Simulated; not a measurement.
# LuGe3O: from a guess to a relaxed structure, part 2 of 2

The task: take a trial cell of LuGe3O to zero force and stress.

DFT PBE, scalar-relativistic, plane waves, PAW. The steps go on from the part before.

### 4 Full relaxation

The end of the coarse run is made exact in the group found at a tolerance of 0.06 Å and reduced to its primitive cell.

Contents of input.yaml:

```yaml
crystal:
  lattice:
    - [5.3751091222, 0.0, 0.0]
    - [0.0, 5.3751091222, 0.0]
    - [0.0, 0.0, 5.3751091222]
  atoms:
    - { symbol: Lu, position: [0.0, 0.0, 0.0] }
    - { symbol: Ge, position: [0.5, 0.0, 0.0] }
    - { symbol: Ge, position: [0.0, 0.5, 0.0] }
    - { symbol: Ge, position: [0.0, 0.0, 0.5] }
    - { symbol: O, position: [0.5, 0.5, 0.5] }
basis:
  ecutwfc: 420
kpoints:
  mp_grid: { grid: [8, 8, 8] }
hamiltonian:
  xc: pbe
scf:
  occupations: { method: gaussian, width: 0.1 }
output:
  forces: true
  stress: true
  eigenvalues: true
  write_density: true
  write_potential: true
  elf: true
  volumetric_format: npy
relax:
  adjacent_minimum: "off"
  f_tol: 0.01
  max_steps: 80
  cell: { stress_tol: 0.05 }
```

On the command line:

```bash
$ dft run input.yaml --threads 1 --pin off --max-ram 2560MiB --backend cpu --events-out ev --progress --plain --runs-dir out
```

What it wrote, shortened:

```text
Warning: RAYON_NUM_THREADS=1 ignored (pool sized by the plan → 1); use --threads N
[...]
Pseudopotentials: kind: paw
Pseudopotential: Lu, paw, valence charge 25, recommended cutoff 420 eV (normal), Lu.paw
Pseudopotential: Ge, paw, valence charge 14, recommended cutoff 420 eV (normal), Ge.paw
Pseudopotential: O, paw, valence charge 6, recommended cutoff 420 eV (normal), O.paw
Functional definition: PBE
[...]
Crystal: 5 atoms, lattice volume = 155.297 Å³
Basis set: ecut = 420 eV, 2969 PW (Γ), exchange–correlation on 72×72×72 points (8 copies of the dense FFT grid, shifted against one another)
Bands: 44, of which v1, the nominal top of the filled ones, is band 37 counted from 1 (36 counted from 0)
Symmetry: 48 space group operations
Space group: Pm-3m (ITA 221), of the structure as read, at distance tolerance 5.4e-5 Å
k-points: 35 of 512
[...]
       -0.025377      -0.000000      -0.000000
       -0.000000      -0.025377       0.000000
       -0.000000       0.000000      -0.025377
  P = ⅓ Tr σ = -0.0254 GPa (-0.254 kbar)
--- Band table (eV; the first three rows and the last of 35) ---
[...]
--- Relaxed structure (2 steps of the walk, 2 accepted, 1 SCFs on fresh bases) ---
  F+E_penalty+E_count = -28176.26144045 eV   max|allowed force component| = 6.390e-30 eV/Å   (the final SCF, on the basis selected at the relaxed cell)
  cell:  # Å, volume = 154.4556 Å³
    - [5.36538962421921, 1.2839532962581572e-34, -6.419766481290786e-35]
    - [1.2839532962581572e-34, 5.36538962421921, 0.0]
    - [-6.419766481290786e-35, 0.0, 5.36538962421921]
  atoms:
    - { symbol: Lu, position: [3.5923836019917298e-37, -1.2013490617050266e-37, -1.8661732997359636e-38] }
    - { symbol: Ge, position: [0.5, 1.3996299748016885e-38, 2.799259949604112e-38] }
    - { symbol: Ge, position: [-1.539592972282178e-37, 0.5, -3.032531612070941e-38] }
    - { symbol: Ge, position: [9.330866498680819e-39, 2.2977258752999052e-37, 0.5] }
    - { symbol: O, position: [0.5, 0.5, 0.5] }
```

Wall time 71 s (1 thread of Arm Neoverse V1, shared host); peak memory 0.52 GiB.

Step by step:

| step | energy from step 1 (eV/cell) | largest force component (eV/Å) | pressure (GPa) | volume (Å³) |
| --- | --- | --- | --- | --- |
| 1 | 0.0000 | 0.0000 | -0.17 | 155.30 |
| 2 | -0.0010 | 0.0000 | -0.02 | 154.46 |
| 3 | -0.0005 | 0.0000 | -0.03 | 154.46 |

Step 1 is the start. Step 3 repeats the geometry before it on a plane-wave basis chosen anew for that cell, so its energy need not be comparable with the rows above.

|  | before | after | change |
| --- | --- | --- | --- |
| a (Å) | 5.375 | 5.365 | -0.2 % |
| b (Å) | 5.375 | 5.365 | -0.2 % |
| c (Å) | 5.375 | 5.365 | -0.2 % |
| volume (Å³/atom) | 31.06 | 30.89 | -0.5 % |
| shortest distance (Å) | 2.688 | 2.683 | -0.2 % |
| space group (0.01 Å) | Pm-3m | Pm-3m | same |

The run keeps the 48 symmetry operations of the start, so it could not have lowered the symmetry.

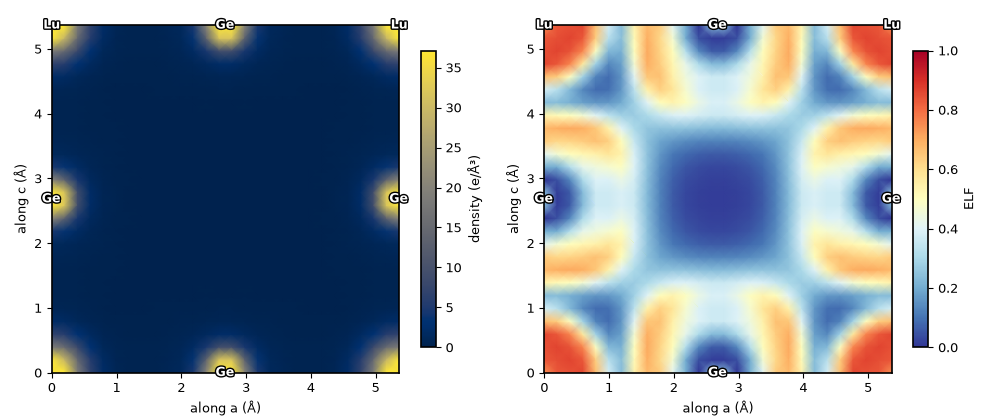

Density (left) and ELF (right) in a lattice plane of the grid's cell (edges 5.37 and 5.37 Å, at 0.000 of the third edge), which holds Lu and Ge. Only atoms in the plane are labelled; the density scale stops at 37.12 e/Å³. Both are smooth fields of the valence electrons: close to the nuclei they are not physical.

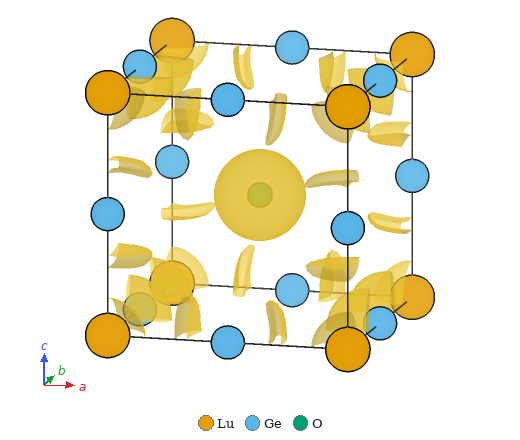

Surface of ELF = 0.64, drawn in one cell.

Maxima of ELF outside the ion cores: 0.83 in the shell around O, 0.6 Å from O; 0.70 on the Ge–Lu line, 1.2 Å from Ge.

### 5 Changed: chi_scale 0.0

Contents of input.yaml:

```yaml
crystal:
  lattice:
    - [5.3653896242, 0.0, 0.0]
    - [0.0, 5.3653896242, 0.0]
    - [0.0, 0.0, 5.3653896242]
  atoms:
    - { symbol: Lu, position: [0.0, 0.0, 0.0] }
    - { symbol: Ge, position: [0.5, 0.0, 0.0] }
    - { symbol: Ge, position: [0.0, 0.5, 0.0] }
    - { symbol: Ge, position: [0.0, 0.0, 0.5] }
    - { symbol: O, position: [0.5, 0.5, 0.5] }
basis:
  ecutwfc: 420
kpoints:
  mp_grid: { grid: [8, 8, 8] }
hamiltonian:
  xc: pbe
scf:
  occupations: { method: gaussian, width: 0.1 }
  initial_density: { chi_scale: 0.0 }
output:
  forces: true
  eigenvalues: true
  stress: true
```

On the command line:

```bash
$ dft run input.yaml --threads 1 --pin off --max-ram 2560MiB --backend cpu --events-out ev --progress --plain --runs-dir out
```

What it wrote, shortened:

```text
Warning: RAYON_NUM_THREADS=1 ignored (pool sized by the plan → 1); use --threads N
[...]
[... 5 set-up lines as earlier in the session ...]
[...]
Crystal: 5 atoms, lattice volume = 154.456 Å³
Basis set: ecut = 420 eV, 2969 PW (Γ), exchange–correlation on 72×72×72 points (8 copies of the dense FFT grid, shifted against one another)
Bands: 44, of which v1, the nominal top of the filled ones, is band 37 counted from 1 (36 counted from 0)
[... 2 set-up lines as earlier in the session ...]
k-points: 35 of 512
[...]
SCF iter   1: F=—  HF=-28179.877200 eV  |F-HF|=—  |Δ(HF+E_count)|=         —  Δρ=9.66e-2  dr2=2.43e1  ethr=3.10e-3  ⟨swp⟩=6.1  Hψ=6174  notcnv=0  defer=1
[...]
SCF iter  14: F=-28176.261440 eV  HF=-28176.261440 eV  |F-HF|=3.20e-8  |Δ(HF+E_count)|=   6.26e-8  Δρ=5.13e-6  dr2=3.90e-8  ethr=1.37e-10  ⟨swp⟩=13.7  Hψ=10266  notcnv=0
[...]
SCF converged after 14 iterations
Free energy (F): -28176.261440 eV
[...]
E sigma→0 (E₀):  -28176.235866 eV
Entropy (-TS):   -0.051148 eV (-10.230 meV/atom)
Fermi energy:    4.181481 eV
[...]
--- Forces (eV/Å), atoms counted from 1 ---
  atom   1  Lu     0.00000000    -0.00000000     0.00000000
  atom   2  Ge     0.00000000    -0.00000000     0.00000000
  atom   3  Ge     0.00000000    -0.00000000     0.00000000
  atom   4  Ge     0.00000000     0.00000000    -0.00000000
  atom   5  O      0.00000000    -0.00000000    -0.00000000
[...]
--- Stress (GPa, compression-positive) ---
       -0.025499       0.000000       0.000000
        0.000000      -0.025499      -0.000000
        0.000000       0.000000      -0.025499
  P = ⅓ Tr σ = -0.0255 GPa (-0.255 kbar)
--- Band table (eV; the first three rows and the last of 35) ---
[...]
```

It took 27 s on 1 thread of Arm Neoverse V1, shared host; peak memory 0.48 GiB.

| run | ending | energy change | pressure (GPa) | gap (eV) | force (eV/Å) | cycles | time |
| --- | --- | --- | --- | --- | --- | --- | --- |
| step 4 | converged | 0 | 0.0 | 0.00 | 0.00 | - | 71 s |
| variant | converged | 0.0 meV/atom | 0.0 | 0.00 | 0.00 | 14 | 27 s |

The changed start doesn't alter the result here (within 0.5 meV/atom).

### 6 Outcome

The summary covers parts 1 to 2. Changes of volume or cell count from the first structure of part 1.

```
                                                              quantity                                                                      value
                                symmetry at the end (tolerance 0.05 Å)                                                space group Pm-3m (No. 221)
                                                     conventional cell  a = 5.365 Å, b = 5.365 Å, c = 5.365 Å, α = 90.00°, β = 90.00°, γ = 90.00°
                                                                volume                                                              30.89 Å³/atom
energy over the elements (uncorrected; H, N, O, F and Cl as molecules)                                                              +1.22 eV/atom
                                                       gap on the mesh                                                               none (metal)
```

In words: The space group Pm-3m (No. 221) is kept, and the volume per atom grows by 110.9 % from the first guess. With a positive formation energy it can't be a ground state. No finished test with a distortion of lower symmetry is shown, so the end may be a saddle point. Spin-orbit coupling is left out for Lu. The final runs have no spin polarisation, so no magnetic state was tried and one may lie lower.
